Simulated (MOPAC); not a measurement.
**Geometry relaxation, with input and output: CH4S**

CH4S, computed with PM6-ORG, closed shell, dispersion built in (MOPAC 23.2.5).

The atoms were displaced at random from an optimised geometry.

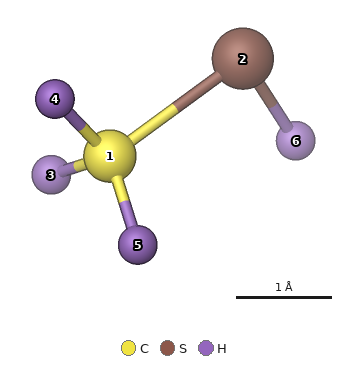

Figure 1. The structure as given in the input (ball-and-stick view, seen at a tilt; atoms are numbered from 1 in the order of the input). Bond lengths as drawn: C–H 1.08 to 1.10 Å, C–S 1.80 Å and H–S 1.33 Å.

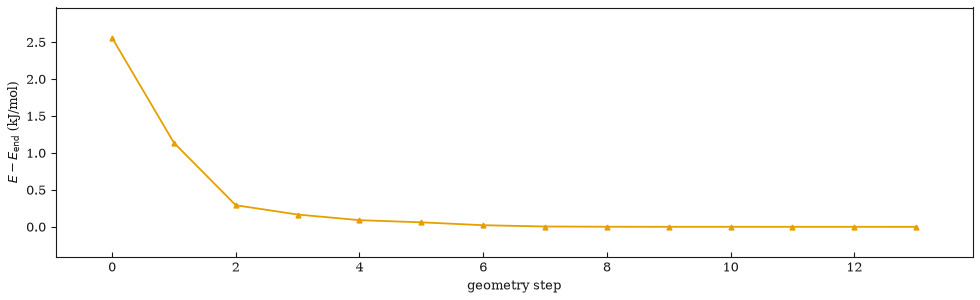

Figure 2. Progress of the relaxation, step by step (steps are counted from 0).

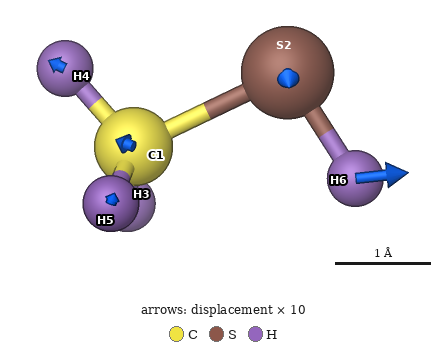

Figure 3. The starting structure with the displacements as blue arrows, magnified 10 times (ball-and-stick view, seen on its broad side). The two geometries are laid on each other by the best rigid fit. After 13 geometry steps the energy has fallen by 2.56 kJ/mol. Largest force component: 0.64 eV/Å at the start, 0.00078 eV/Å at the end. The largest move after the best rigid fit is that of H6, 0.057 Å. Largest moves by element: H 0.057 Å, S 0.028 Å, C 0.024 Å. Distances before and after: C1–H3 1.075 → 1.094 Å, C1–S2 1.801 → 1.812 Å, S2–H6 1.326 → 1.336 Å, C1–H5 1.090 → 1.094 Å. Among the angles that change: C1–S2–H6 97.1° → 100.6°, S2–C1–H5 113.4° → 110.6°. (Atoms are counted from 1 in the order of the input.)

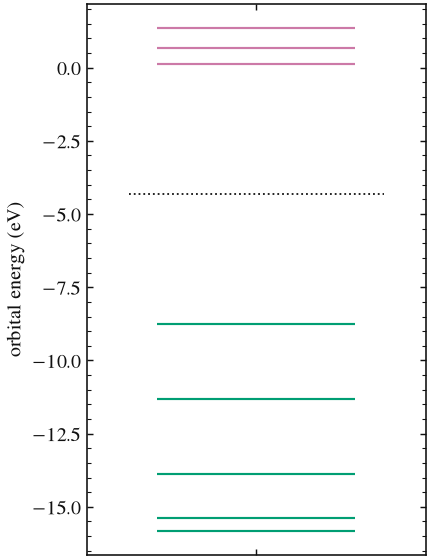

Figure 4. Orbital energies near the frontier; the dotted line parts filled from empty levels, and levels within 0.02 eV of each other stand side by side. Highest filled −8.74 eV, lowest empty 0.12 eV, 8.86 eV apart.

The input that produced these results follows, with the program's output.

Input (ch4s.mop):
```
PM6-ORG CYCLES=300 GNORM=0.05 BONDS DISP GRADIENTS EF AUX(PRECISION=6) THREADS=1
CH4S
CS
C -0.133933 1 -0.278316 1 -0.373921 1
S 0.564762 1 0.040853 1 1.254517 1
H -1.160289 1 0.041492 1 -0.396097 1
H -0.107041 1 -1.366641 1 -0.501500 1
H 0.423934 1 0.191666 1 -1.183615 1
H 0.443542 1 1.360761 1 1.229244 1
```

Launched with:
```bash
mopac ch4s.mop
```

What the program printed:
```
MOPAC v23.2.5
PM6-ORG CALCULATION RESULTS

 *  PM6-ORG    - The PM6-ORG Hamiltonian to be used
 *  EF         - USE EF ROUTINE FOR MINIMUM SEARCH
 *  THREADS=1  - MULTI-THREADING NOT USED
 *  CYCLES=    - DO A MAXIMUM OF 300 STEPS
 *  GNORM      - EXIT WHEN GRADIENT NORM DROPS BELOW 0.050
 *  AUX        - OUTPUT AUXILIARY INFORMATION
 *  GRADIENTS  - ALL GRADIENTS TO BE PRINTED
 *  DISP       - PRINT DISPERSION AND HYDROGEN BOND ENERGIES
 *  BONDS      - FINAL BOND-ORDER MATRIX TO BE PRINTED
PM6-ORG CYCLES=300 GNORM=0.05 BONDS DISP GRADIENTS EF AUX(PRECISION=6) THREADS=1
 CH4S
 CS
   ATOM   CHEMICAL          X               Y               Z
  NUMBER   SYMBOL      (ANGSTROMS)     (ANGSTROMS)     (ANGSTROMS)

     1       C         -0.13393300  *  -0.27831600  *  -0.37392100  *
     2       S          0.56476200  *   0.04085300  *   1.25451700  *
     3       H         -1.16028900  *   0.04149200  *  -0.39609700  *
     4       H         -0.10704100  *  -1.36664100  *  -0.50150000  *
     5       H          0.42393400  *   0.19166600  *  -1.18361500  *
     6       H          0.44354200  *   1.36076100  *   1.22924400  *

          CARTESIAN COORDINATES

    NO.       ATOM           X           Y           Z

     1         C         -0.1339     -0.2783     -0.3739
     2         S          0.5648      0.0409      1.2545
     3         H         -1.1603      0.0415     -0.3961
     4         H         -0.1070     -1.3666     -0.5015
     5         H          0.4239      0.1917     -1.1836
     6         H          0.4435      1.3608      1.2292

           Empirical Formula: C H4 S  =     6 atoms

      MOLECULAR POINT GROUP   :   Cs

      RHF CALCULATION, NO. OF DOUBLY OCCUPIED LEVELS = 7

          Geometry optimization using EF

          DIAGONAL MATRIX USED AS START HESSIAN

 CYCLE:     1 TIME:   0.008 TIME LEFT:  2.00D  GRAD.:    22.954 HEAT: -4.670243
 CYCLE:     2 TIME:   0.000 TIME LEFT:  2.00D  GRAD.:    20.021 HEAT: -5.010065
 CYCLE:     3 TIME:   0.000 TIME LEFT:  2.00D  GRAD.:     9.866 HEAT: -5.212017
 CYCLE:     4 TIME:   0.008 TIME LEFT:  2.00D  GRAD.:     6.359 HEAT: -5.242126
 CYCLE:     5 TIME:   0.000 TIME LEFT:  2.00D  GRAD.:     3.823 HEAT: -5.260358
 CYCLE:     6 TIME:   0.000 TIME LEFT:  2.00D  GRAD.:     3.597 HEAT: -5.267323
 CYCLE:     7 TIME:   0.000 TIME LEFT:  2.00D  GRAD.:     1.460 HEAT: -5.276642
 CYCLE:     8 TIME:   0.008 TIME LEFT:  2.00D  GRAD.:     0.849 HEAT: -5.280891
 CYCLE:     9 TIME:   0.000 TIME LEFT:  2.00D  GRAD.:     0.546 HEAT: -5.281612
 CYCLE:    10 TIME:   0.000 TIME LEFT:  2.00D  GRAD.:     0.152 HEAT: -5.281862
 CYCLE:    11 TIME:   0.000 TIME LEFT:  2.00D  GRAD.:     0.113 HEAT: -5.281867
 CYCLE:    12 TIME:   0.000 TIME LEFT:  2.00D  GRAD.:     0.068 HEAT: -5.281870
 CYCLE:    13 TIME:   0.000 TIME LEFT:  2.00D  GRAD.:     0.051 HEAT: -5.281883
 CYCLE:    14 TIME:   0.008 TIME LEFT:  2.00D  GRAD.:     0.046 HEAT: -5.281907

     GRADIENT =  0.04575 IS LESS THAN CUTOFF =  0.05000

 -------------------------------------------------------------------------------
 PM6-ORG CYCLES=300 GNORM=0.05 BONDS DISP GRADIENTS EF AUX(PRECISION=6) THREADS=1
 CH4S
 CS

     GEOMETRY OPTIMISED USING EIGENVECTOR FOLLOWING (EF).
     SCF FIELD WAS ACHIEVED

                              PM6-ORG CALCULATION

          FINAL HEAT OF FORMATION =         -5.28191 KCAL/MOL =     -22.09950 KJ/MOL

          TOTAL ENERGY            =      -8214.76110 KCAL/MOL = ELECTRONIC ENERGY + CORE-CORE REPULSION
          ENERGY OF ATOMS         =       8211.07364 KCAL/MOL
                              SUM =         -3.68747 KCAL/MOL
          DISPERSION ENERGY       =         -6.91740 KCAL/MOL
          H - H CORRECTION ENERGY =          5.32296 KCAL/MOL
                              SUM =         -5.28191 KCAL/MOL = FINAL HEAT OF FORMATION

          TOTAL ENERGY            =       -356.22576 EV
          ELECTRONIC ENERGY       =       -853.13663 EV
          CORE-CORE REPULSION     =        496.91087 EV
          COSMO AREA              =         82.48 SQUARE ANGSTROMS
          COSMO VOLUME            =         65.59 CUBIC ANGSTROMS

          GRADIENT NORM           =          0.04575          =       0.01868 PER ATOM
          IONIZATION POTENTIAL    =          8.743928 EV
          HOMO LUMO ENERGIES (EV) =         -8.744  0.124
          NO. OF FILLED LEVELS    =          7
          MOLECULAR WEIGHT        =         48.1026         POINT GROUP:  Cs

          MOLECULAR DIMENSIONS (Angstroms)

            Atom       Atom       Distance
            H     6    H     4     3.34806
            S     2    H     3     2.10448
            S     2    H     5     1.61920

          SCF CALCULATIONS        =         16

          WALL-CLOCK TIME         =      0.039 SECONDS
          COMPUTATION TIME        =      0.037 SECONDS

       FINAL  POINT  AND  DERIVATIVES

   PARAMETER     ATOM    TYPE            VALUE        GRADIENT
      1          1  C    CARTESIAN X    -0.144222     -0.011119  KCAL/ANGSTROM
      2          1  C    CARTESIAN Y    -0.294308      0.009062  KCAL/ANGSTROM
      3          1  C    CARTESIAN Z    -0.378951     -0.017631  KCAL/ANGSTROM
      4          2  S    CARTESIAN X     0.570451      0.012051  KCAL/ANGSTROM
      5          2  S    CARTESIAN Y     0.049249     -0.009008  KCAL/ANGSTROM
      6          2  S    CARTESIAN Z     1.249985      0.007940  KCAL/ANGSTROM
      7          3  H    CARTESIAN X    -1.182556      0.011231  KCAL/ANGSTROM
      8          3  H    CARTESIAN Y     0.047579      0.013497  KCAL/ANGSTROM
      9          3  H    CARTESIAN Z    -0.422934      0.009154  KCAL/ANGSTROM
     10          4  H    CARTESIAN X    -0.111403     -0.007028  KCAL/ANGSTROM
     11          4  H    CARTESIAN Y    -1.380978      0.000415  KCAL/ANGSTROM
     12          4  H    CARTESIAN Z    -0.514121     -0.004678  KCAL/ANGSTROM
     13          5  H    CARTESIAN X     0.442696      0.012939  KCAL/ANGSTROM
     14          5  H    CARTESIAN Y     0.188989     -0.017336  KCAL/ANGSTROM
     15          5  H    CARTESIAN Z    -1.165725      0.001221  KCAL/ANGSTROM
     16          6  H    CARTESIAN X     0.454844     -0.018073  KCAL/ANGSTROM
     17          6  H    CARTESIAN Y     1.379544      0.003370  KCAL/ANGSTROM
     18          6  H    CARTESIAN Z     1.293740      0.003993  KCAL/ANGSTROM

   ATOM   CHEMICAL          X               Y               Z
  NUMBER   SYMBOL      (ANGSTROMS)     (ANGSTROMS)     (ANGSTROMS)

     1       C         -0.14422247  *  -0.29430845  *  -0.37895149  *
     2       S          0.57045101  *   0.04924859  *   1.24998459  *
     3       H         -1.18255621  *   0.04757929  *  -0.42293357  *
     4       H         -0.11140342  *  -1.38097801  *  -0.51412066  *
     5       H          0.44269637  *   0.18898908  *  -1.16572523  *
     6       H          0.45484376  *   1.37954438  *   1.29373952  *

                             CARTESIAN COORDINATES

   1    C       -0.144222469    -0.294308449    -0.378951489
   2    S        0.570451010     0.049248591     1.249984593
   3    H       -1.182556215     0.047579289    -0.422933568
   4    H       -0.111403420    -1.380978007    -0.514120661
   5    H        0.442696373     0.188989080    -1.165725226
   6    H        0.454843762     1.379544382     1.293739522

           Empirical Formula: C H4 S  =     6 atoms

      MOLECULAR POINT GROUP   :   Cs

                  EIGENVALUES
 -33.18864 -22.61449 -15.83020 -15.37051 -13.88545 -11.32402  -8.74393   0.12407
   0.67577   1.35736   1.45900   1.52904   2.83278   4.33255   5.52146   5.90471
   5.91557

              NET ATOMIC CHARGES AND DIPOLE CONTRIBUTIONS

  ATOM NO.   TYPE          CHARGE      No. of ELECS.   s-Pop       p-Pop       d-Pop
    1          C          -0.115942        4.1159     0.99368     3.12227
    2          S          -0.210298        6.2103     1.91590     4.19211     0.10228
    3          H           0.066176        0.9338     0.93382
    4          H           0.077880        0.9221     0.92212
    5          H           0.066276        0.9337     0.93372
    6          H           0.115909        0.8841     0.88409
 DIPOLE           X         Y         Z       TOTAL
 POINT-CHG.    -0.519     0.441    -1.029     1.234
 HYBRID        -0.180     0.344    -0.315     0.501
 SUM           -0.700     0.785    -1.344     1.707

          ATOMIC ORBITAL ELECTRON POPULATIONS

     Atom    s        px        py        pz      x^2-y^2     xz        z^2       yz        xy
    1  C   0.99368   1.06399   1.09276   0.96552
    2  S   1.91590   1.84065   1.10389   1.24758   0.04080   0.01734   0.03419   0.00776   0.00220
    3  H   0.93382
    4  H   0.92212
    5  H   0.93372
    6  H   0.88409

          BONDING CONTRIBUTION OF EACH M.O.

  0.7686  1.9227  1.9131  1.8909  2.0280  1.3462  0.0931 -0.5160 -0.4978 -0.0359
 -0.0096 -0.0167 -1.2774 -1.6699 -1.9397 -1.9982 -2.0014

            (VALENCIES)   BOND ORDERS

     1  C     (3.976)     2  S 1.016     3  H 0.987     5  H 0.987     4  H 0.981

     2  S     (2.015)     1  C 1.016     6  H 0.978

     3  H     (0.996)     1  C 0.987

     4  H     (0.994)     1  C 0.981

     5  H     (0.996)     1  C 0.987

     6  H     (0.987)     2  S 0.978

 *                    *
 * JOB ENDED NORMALLY *
 *                    *

 TOTAL JOB TIME:             0.04 SECONDS

 == MOPAC DONE ==
```

Trajectory as extended XYZ (Å, eV, eV/Å), 14 frames, from step=0 to step=13:
```
6
Properties=species:S:1:pos:R:3:forces:R:3 step=0 energy=-0.20252
C    -0.1339   -0.2783   -0.3739    0.1933  -0.6350  -0.0767
S     0.5648    0.0409    1.2545    0.1256  -0.0181  -0.0166
H    -1.1603    0.0415   -0.3961   -0.4982   0.1835  -0.0967
H    -0.1070   -1.3666   -0.5015   -0.0068   0.0036  -0.0982
H     0.4239    0.1917   -1.1836    0.1092   0.0923   0.0456
H     0.4435    1.3608    1.2292    0.0769   0.3737   0.2426
6
Properties=species:S:1:pos:R:3:forces:R:3 step=1 energy=-0.21726
C    -0.1342   -0.2963   -0.3774   -0.2522   0.5199   0.0064
S     0.5667    0.0442    1.2537    0.0618   0.2431  -0.0244
H    -1.1726    0.0571   -0.4038    0.0451  -0.0772  -0.0482
H    -0.1107   -1.3633   -0.5112    0.0157  -0.5384  -0.1253
H     0.4257    0.1971   -1.1779    0.0701  -0.0397   0.0876
H     0.4476    1.3792    1.2575    0.0595  -0.1077   0.1041
6
Properties=species:S:1:pos:R:3:forces:R:3 step=2 energy=-0.22601
C    -0.1377   -0.2957   -0.3772   -0.2893  -0.1089   0.0149
S     0.5688    0.0476    1.2526    0.0230   0.1383  -0.0201
H    -1.1768    0.0588   -0.4142    0.0836  -0.0763  -0.0080
H    -0.1119   -1.3852   -0.5230    0.0158   0.1124   0.0364
H     0.4285    0.1934   -1.1676    0.1341   0.0464  -0.0668
H     0.4510    1.3823    1.2753    0.0328  -0.1119   0.0435
6
Properties=species:S:1:pos:R:3:forces:R:3 step=3 energy=-0.22732
C    -0.1427   -0.2979   -0.3788    0.0690   0.0517  -0.0565
S     0.5702    0.0500    1.2538   -0.0031  -0.1348  -0.1035
H    -1.1747    0.0569   -0.4198   -0.0732  -0.0310   0.0020
H    -0.1117   -1.3850   -0.5230    0.0013   0.0529   0.0395
H     0.4330    0.1943   -1.1722    0.0059  -0.0534   0.0966
H     0.4530    1.3769    1.2839    0.0001   0.1146   0.0219
6
Properties=species:S:1:pos:R:3:forces:R:3 step=4 energy=-0.22811
C    -0.1430   -0.2971   -0.3798    0.0180   0.0280   0.0861
S     0.5701    0.0494    1.2516    0.0042  -0.0337  -0.0375
H    -1.1750    0.0546   -0.4202   -0.0925  -0.0151  -0.0118
H    -0.1113   -1.3828   -0.5173   -0.0007  -0.0103   0.0007
H     0.4344    0.1928   -1.1652    0.0673   0.0093  -0.0468
H     0.4533    1.3791    1.2877    0.0037   0.0218   0.0094
6
Properties=species:S:1:pos:R:3:forces:R:3 step=5 energy=-0.22841
C    -0.1421   -0.2960   -0.3763   -0.0279   0.0239  -0.0899
S     0.5695    0.0486    1.2494    0.0354   0.0592   0.0587
H    -1.1767    0.0536   -0.4217   -0.0452  -0.0225   0.0029
H    -0.1111   -1.3824   -0.5163    0.0005   0.0079   0.0102
H     0.4362    0.1926   -1.1661    0.0286  -0.0180   0.0124
H     0.4533    1.3808    1.2889    0.0086  -0.0506   0.0057
6
Properties=species:S:1:pos:R:3:forces:R:3 step=6 energy=-0.22882
C    -0.1430   -0.2956   -0.3784   -0.0175   0.0129  -0.0132
S     0.5701    0.0490    1.2503    0.0100   0.0248   0.0037
H    -1.1789    0.0521   -0.4223   -0.0241  -0.0190   0.0011
H    -0.1112   -1.3828   -0.5147    0.0001   0.0158   0.0028
H     0.4378    0.1917   -1.1666    0.0262  -0.0102   0.0020
H     0.4537    1.3801    1.2911    0.0053  -0.0244   0.0036
6
Properties=species:S:1:pos:R:3:forces:R:3 step=7 energy=-0.22900
C    -0.1439   -0.2947   -0.3792   -0.0105   0.0062   0.0152
S     0.5705    0.0493    1.2499    0.0023  -0.0165  -0.0025
H    -1.1815    0.0493   -0.4237   -0.0044  -0.0087   0.0018
H    -0.1112   -1.3819   -0.5124   -0.0006   0.0049  -0.0060
H     0.4408    0.1899   -1.1661    0.0142  -0.0021  -0.0075
H     0.4544    1.3790    1.2945   -0.0010   0.0163  -0.0010
6
Properties=species:S:1:pos:R:3:forces:R:3 step=8 energy=-0.22903
C    -0.1444   -0.2942   -0.3794    0.0091  -0.0048   0.0097
S     0.5706    0.0492    1.2500   -0.0053   0.0090  -0.0088
H    -1.1824    0.0479   -0.4240   -0.0038  -0.0006   0.0027
H    -0.1112   -1.3814   -0.5121   -0.0017   0.0058  -0.0064
H     0.4421    0.1891   -1.1666    0.0007  -0.0028   0.0042
H     0.4545    1.3796    1.2950    0.0010  -0.0066  -0.0015
6
Properties=species:S:1:pos:R:3:forces:R:3 step=9 energy=-0.22904
C    -0.1442   -0.2942   -0.3790   -0.0014  -0.0017  -0.0002
S     0.5705    0.0492    1.2499   -0.0007   0.0006   0.0004
H    -1.1826    0.0478   -0.4238    0.0019  -0.0016   0.0027
H    -0.1112   -1.3811   -0.5129   -0.0009   0.0012  -0.0035
H     0.4424    0.1888   -1.1662    0.0009  -0.0003   0.0020
H     0.4546    1.3794    1.2948    0.0002   0.0017  -0.0014
6
Properties=species:S:1:pos:R:3:forces:R:3 step=10 energy=-0.22904
C    -0.1442   -0.2942   -0.3789   -0.0019  -0.0006  -0.0024
S     0.5705    0.0492    1.2499    0.0003   0.0003   0.0015
H    -1.1825    0.0478   -0.4234    0.0004  -0.0013   0.0016
H    -0.1113   -1.3810   -0.5136   -0.0004  -0.0007  -0.0009
H     0.4424    0.1887   -1.1660    0.0012   0.0012   0.0010
H     0.4546    1.3794    1.2943    0.0004   0.0011  -0.0009
6
Properties=species:S:1:pos:R:3:forces:R:3 step=11 energy=-0.22904
C    -0.1442   -0.2943   -0.3789   -0.0009  -0.0005  -0.0010
S     0.5705    0.0492    1.2500   -0.0001   0.0004   0.0002
H    -1.1825    0.0477   -0.4231   -0.0003  -0.0010   0.0005
H    -0.1114   -1.3809   -0.5140   -0.0001  -0.0008   0.0004
H     0.4425    0.1887   -1.1659    0.0007   0.0017   0.0004
H     0.4547    1.3795    1.2940    0.0007   0.0002  -0.0005
6
Properties=species:S:1:pos:R:3:forces:R:3 step=12 energy=-0.22904
C    -0.1442   -0.2943   -0.3789   -0.0001  -0.0005   0.0003
S     0.5705    0.0493    1.2500   -0.0004   0.0004  -0.0004
H    -1.1825    0.0477   -0.4230   -0.0005  -0.0007  -0.0001
H    -0.1114   -1.3809   -0.5141    0.0001  -0.0005   0.0005
H     0.4426    0.1888   -1.1658    0.0001   0.0014   0.0001
H     0.4548    1.3795    1.2938    0.0008  -0.0001  -0.0003
6
Properties=species:S:1:pos:R:3:forces:R:3 step=13 energy=-0.22904
C    -0.1442   -0.2943   -0.3790    0.0005  -0.0004   0.0008
S     0.5705    0.0492    1.2500   -0.0005   0.0004  -0.0003
H    -1.1826    0.0476   -0.4229   -0.0005  -0.0006  -0.0004
H    -0.1114   -1.3810   -0.5141    0.0003   0.0000   0.0002
H     0.4427    0.1890   -1.1657   -0.0006   0.0008  -0.0001
H     0.4548    1.3795    1.2937    0.0008  -0.0001  -0.0002
```

Key numbers:

```csv
quantity,value
outcome,converged
total energy,−13.091055 hartree
dispersion energy,−0.011024 hartree
heat of formation,−5.28 kcal/mol
basis functions,17
largest force,0.001 eV/Å
HOMO,−8.74 eV
LUMO,0.12 eV
dipole moment,1.71 D
hardware,"1 thread of Arm Neoverse N1, 98 GiB of memory available, shared host"
peak memory,0.071 GiB
```

MOPAC's energies along a path are heats of formation.
